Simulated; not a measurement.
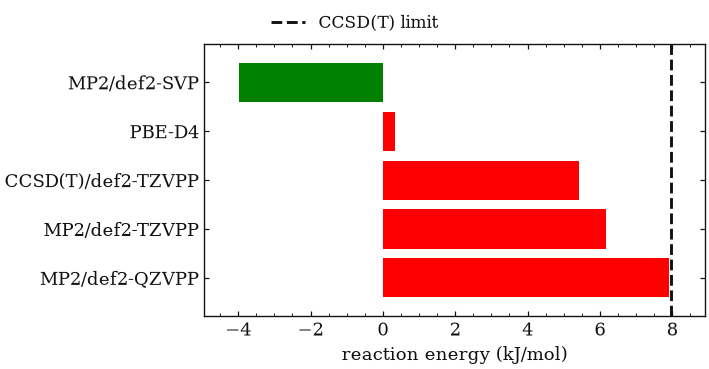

Electronic reaction energy of C₂H₇BO (BOCC) + NH₃ (N) → CH₆BNO (BOCN) + CH₄ (C) (SMILES in brackets) at several levels (functionals in def2-TZVPP unless a basis is named), isolated molecules at PBE0-D4 triple-zeta geometries, minima by their frequencies, no zero-point or thermal terms. The line is frozen-core CCSD(T) at the basis limit (MP2 extrapolated from triple and quadruple zeta, plus CCSD(T) less MP2 in a smaller set). The distance of MP2/def2-SVP, CCSD(T)/def2-TZVPP, MP2/def2-TZVPP and MP2/def2-QZVPP to the limit includes basis error.

Question: Which level comes closest to the line (CCSD(T) limit), and which misses most?

Answer: Closest MP2/def2-QZVPP (7.9 kJ/mol), against 8.0 kJ/mol; farthest MP2/def2-SVP (−4.0 kJ/mol).

Question: Give the values.

Answer:
```tsv
level	kJ/mol	less CCSD(T) limit
MP2/def2-SVP	−4.0	−11.9
PBE-D4	0.3	−7.6
CCSD(T)/def2-TZVPP	5.4	−2.5
MP2/def2-TZVPP	6.2	−1.8
MP2/def2-QZVPP	7.9	−0.1
CCSD(T) limit	8.0	0.0
```

Known limits of this run: one conformer of each flexible molecule.
